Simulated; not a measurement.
# Layer-resolved density of states of 1T-PbO₂ monolayer

The density of states of 1T-PbO₂ monolayer, projected onto the atoms of each layer (PBE-D3(BJ), 18 × 18 k-points in the plane). Symbols along the top name the layers, the dashed line is the valence edge. The brightest or darkest 1 % of values share one colour.

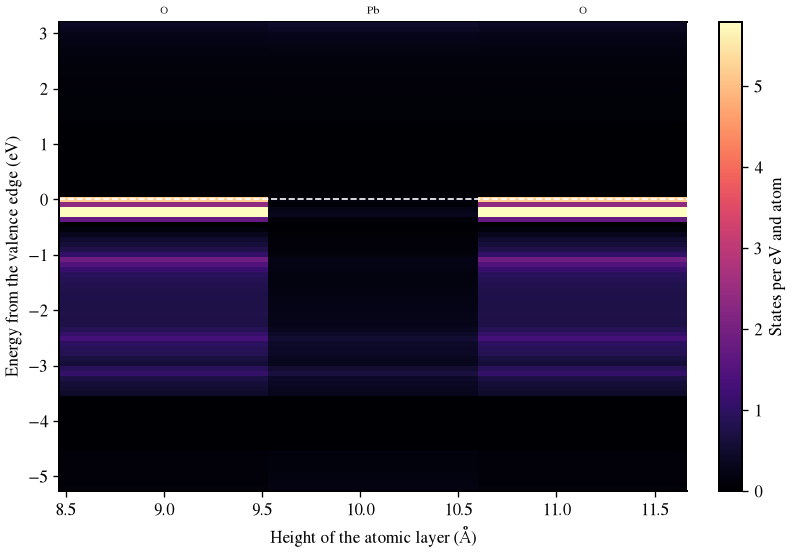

On this mesh of k-points the gap is 1.34 eV, and no layer has states in it. In the top 1 eV of the valence band the O layers at 9.0 and 11.1 Å have the most states per atom (2.08 per eV), in the lowest 1 eV of the conduction band several layers, among them the Pb one at 10.1 Å, (0.08). Only some of the empty bands were computed, so the map stops below the last of them and may lack states near its top. Spin–orbit coupling is left out. The sheet is a model: the run doesn't tell whether it can be made.

Measured cost: 36 s on 2 threads of Arm Neoverse N1, shared host (SCF, bands and DOS, PBE-D3(BJ), PbO2, 3 atoms, k-mesh 18×18×1, cutoff 420 eV).
